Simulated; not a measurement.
BrGaH₄O₂

Input file:

```
crystal:
  periodic: [false, false, false]
  atoms:
    - { symbol: Ga, position_ang: [-0.514812, -1.178163, -0.082224] }
    - { symbol: Br, position_ang: [1.827496, -1.37172, -0.58988] }
    - { symbol: H, position_ang: [-1.406802, -1.129193, -1.3661] }
    - { symbol: H, position_ang: [-0.857388, -1.582071, 1.381071] }
    - { symbol: H, position_ang: [1.348962, 1.126483, 0.588862] }
    - { symbol: O, position_ang: [0.569103, 1.682214, 0.768738] }
    - { symbol: O, position_ang: [-0.451259, 0.996801, 0.076353] }
    - { symbol: H, position_ang: [-0.5153, 1.455748, -0.776819] }
basis:
  gaussian: { orbitals: def2-SVP }
hamiltonian:
  xc: pbe0
  dispersion: d4
relax:
  f_tol: 0.03
  max_steps: 50
output:
  orbitals: {}
```

Launched as:

```sh
dft run input.yaml --threads 2 --pin off --max-ram 3072MiB --backend cpu --events-out ev --progress --plain --runs-dir out
```

The fields are those of the run's last geometry, not of the input's.

All numbers below come from RKS PBE0-D4/def2-SVP.

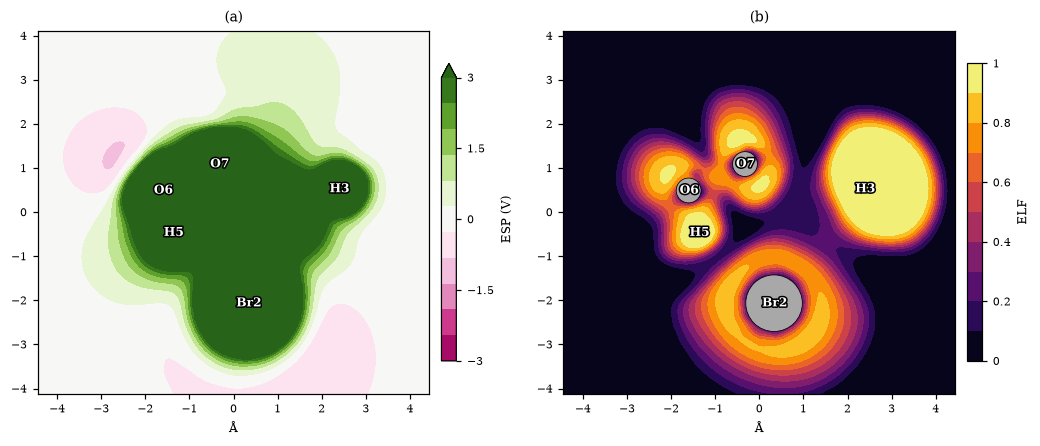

Figure 1. (a) electrostatic potential; (b) ELF on the plane of atoms H5, O6 and O7. Grey discs cover the atomic cores in the ELF map.

**Read the bonding off the picture.**

Atoms in the plane: Br, H and O. O–O (1.41 Å): the ELF peaks at about 0.80 between the atoms (a covalent bond). O–H (0.99 Å): the ELF climbs to about 1 towards the hydrogen, as it does in any bond to H; an ordinary covalent bond to hydrogen. The ELF also peaks beside Br2, O6 and O7, away from the bonds: lone-pair regions. In this plane, outside the dense part of the molecule, the potential is most negative (−0.9 V) near O6.

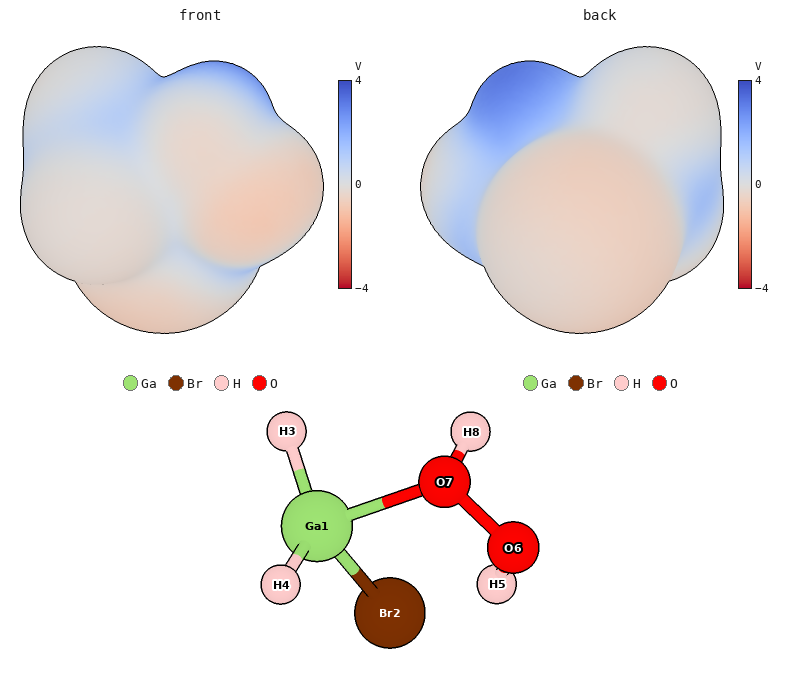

Figure 2. The molecular electrostatic potential painted on the density surface at 0.001 e/bohr³, seen from the front and from behind; red is negative and blue positive. The bare structure is drawn below in the same view.

**Describe the electrostatic potential map.**

The most negative region (about −0.8 V) lies over O6, the most positive (about +3.0 V) over H8.

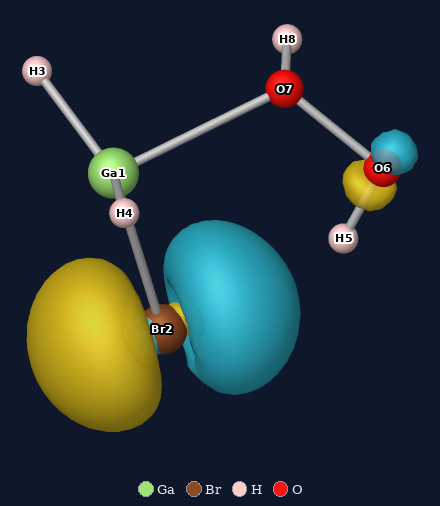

Figure 3. The HOMO−1 at ±0.2 Å⁻³ᐟ² (yellow and cyan are the two phases), seen at a tilt.

**What is the character of this orbital?**

By Hirshfeld shares it lies mainly on Br2 (about 85 %); largely a lone pair of Br2. Its energy is −8.45 eV.

Time and hardware: the PBE0-D4/def2-SVP relaxation behind this (8 atoms in its input) took 15 s of wall time on 2 threads of Intel Xeon Platinum 8488C (Sapphire Rapids), with a peak memory of 0.31 GiB. The host was shared, and the program was a development build.
